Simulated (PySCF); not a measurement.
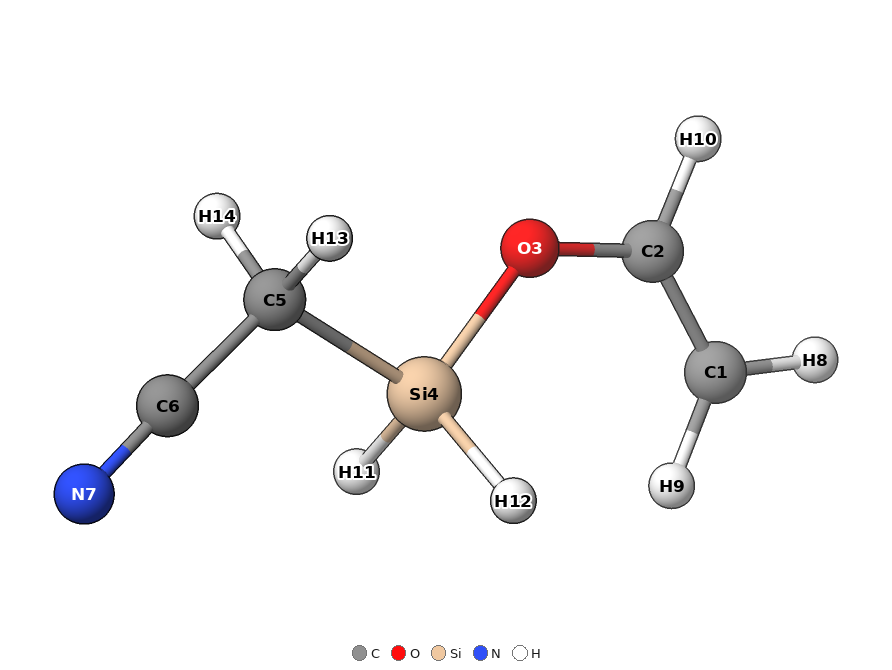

Computed geometry: PBE0-D3(BJ)/def2-SVP optimisation. No frequency run is at hand to confirm it as a minimum. Properties computed with B3LYP/pcJ-1 indirect spin-spin coupling, non-relativistic, gas phase (PySCF 2.14.0). Isotopes: 13C, 1H, 15N, 17O, 29Si.

Give the spin–spin coupling constants of these pairs, with the number of bonds between them: O3/Si4, Si4/H11, Si4/H12, Si4/H14, Si4/C6, Si4/H13, C5/N7, Si4/N7, N7/H13.

```csv
pair,bonds apart,J (Hz)
"O3, Si4",1,−32.1
"Si4, H11",1,−249.8
"Si4, H12",1,−250.0
"Si4, H14",2,11.6
"Si4, C6",2,1.1
"Si4, H13",2,11.5
"C5, N7",2,3.8
"Si4, N7",3,1.5
"N7, H13",3,−1.7
```

The B3LYP/pcJ-1 indirect spin-spin coupling run behind this (14 atoms in its input) needed 1.9 min (wall time) on one thread of Arm Neoverse N1, with a peak memory of 1.1 GiB. The host was shared, so the time is rough.
